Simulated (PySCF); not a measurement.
System: C3H7N3Si (SMILES Cn1cnnc1[SiH3]).

```tsv
atom	x (Å)	y (Å)	z (Å)
C	-1.0164	-1.3232	0.0667
N	-0.7964	0.1237	0.0379
C	-1.6344	1.1955	0.0872
N	-1.0192	2.2900	-0.2306
N	0.2865	2.0264	-0.4684
C	0.4982	0.7066	-0.1529
Si	2.1541	-0.1221	0.0037
H	-0.7946	-1.7325	-0.9094
H	-0.3237	-1.9172	0.8319
H	-2.0548	-1.6333	0.3864
H	-2.6872	1.2400	0.3644
H	2.7151	0.3643	1.3605
H	3.0472	-0.0641	-1.2388
H	1.9427	-1.5868	0.1844
```

Geometry: GFN2-xTB, normal-mode sample at 300 K.

These are results of PySCF 2.14.0, PBE0/pcSseg-1, SCF density, gas phase, non-relativistic, not measurements.

Predict the electron density and electron localisation function between the atoms.

Answer. N–N (1.35 Å): ρ is about 2.5 e/Å³ halfway; the ELF peaks at about 0.90 between the atoms: a covalent bond.
C–Si (1.86 Å): ρ at the midpoint is about 0.95 e/Å³; the ELF peaks at about 0.95 between the atoms (localised, covalent bonding).
C–N (1.37 Å): ρ is about 2.3 e/Å³ halfway; the ELF peaks at about 0.90 between the atoms, as expected for a covalent bond.
C–N (1.43 Å): ρ is about 2 e/Å³ halfway; the ELF peaks at about 0.90 between the atoms (a shared electron pair).

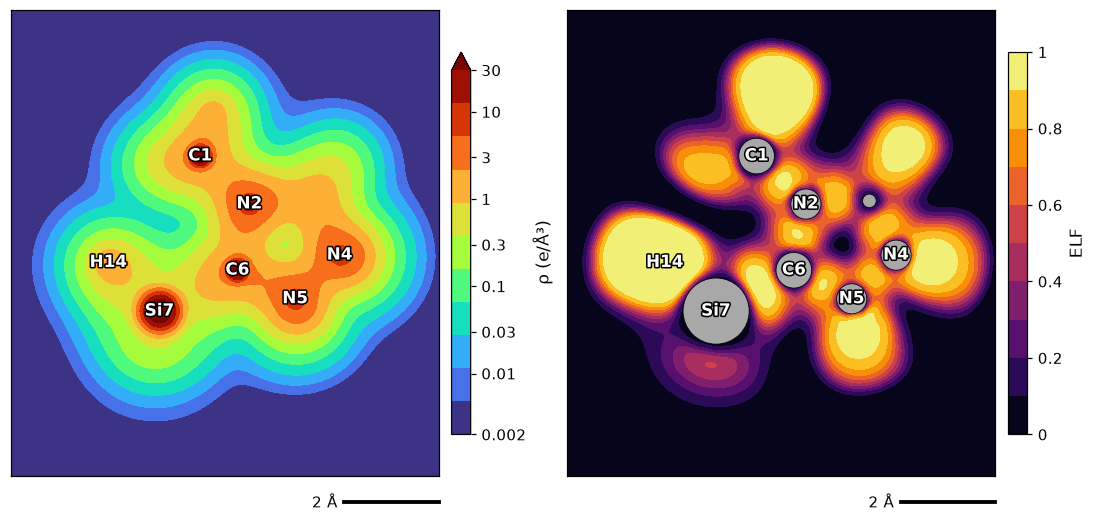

Computed electron density and electron localisation function on the plane of atoms C6, Si7 and H14, in this order. Grey discs cover the atomic cores in the ELF map. 

Run time: the PBE0/pcSseg-1 NMR shielding run behind this (14 atoms in its input) took 22 s (wall time) on one thread of Arm Neoverse V2, with a peak memory of 0.73 GiB. The host was shared with other jobs, which can slow a run.
